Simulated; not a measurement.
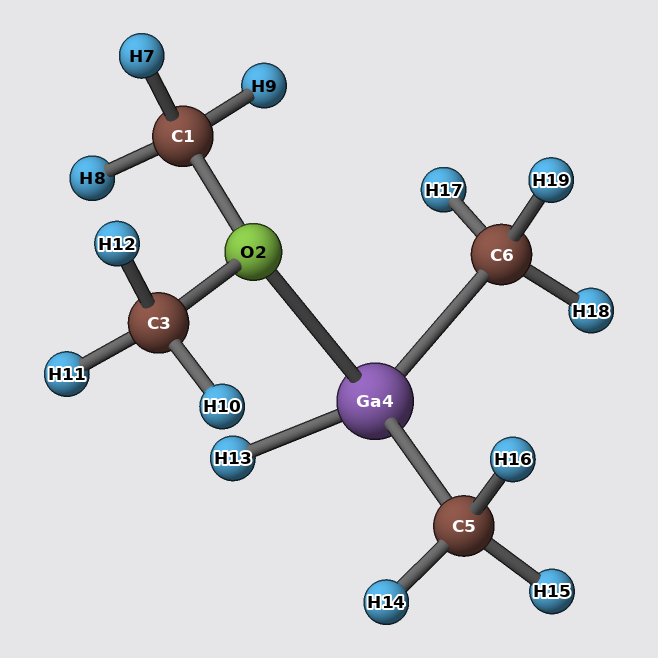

The questions are on Mulliken charges. Computed geometry: PBE0-D4/def2-TZVP optimisation. No frequency run is at hand to confirm it as a minimum. Level of theory: RKS PBE-D4/def2-TZVPP.

Q: Which atom carries the highest charge (most positive or least negative)?

A: Ga4 (0.22 e).

Q: And the lowest?

A: C5, C6 (−0.40 e).

List the Mulliken charges.

| atom | value (e) |
| --- | --- |
| C1 | −0.15 |
| O2 | −0.18 |
| C3 | −0.15 |
| Ga4 | 0.22 |
| C5 | −0.40 |
| C6 | −0.40 |
| H7 | 0.10 |
| H8 | 0.11 |
| H9 | 0.12 |
| H10 | 0.12 |
| H11 | 0.11 |
| H12 | 0.10 |
| H13 | −0.10 |
| H14 | 0.08 |
| H15 | 0.09 |
| H16 | 0.08 |
| H17 | 0.08 |
| H18 | 0.09 |
| H19 | 0.08 |

Mulliken values depend strongly on the basis set and can even reverse the polarity of a bond.

Time and hardware: the PBE-D4/def2-TZVPP single point behind this (19 atoms in its input) needed 7.5 s on one NVIDIA H100 GPU, with 2 threads (processor not recorded). The GPU was shared, and the program was a development build.
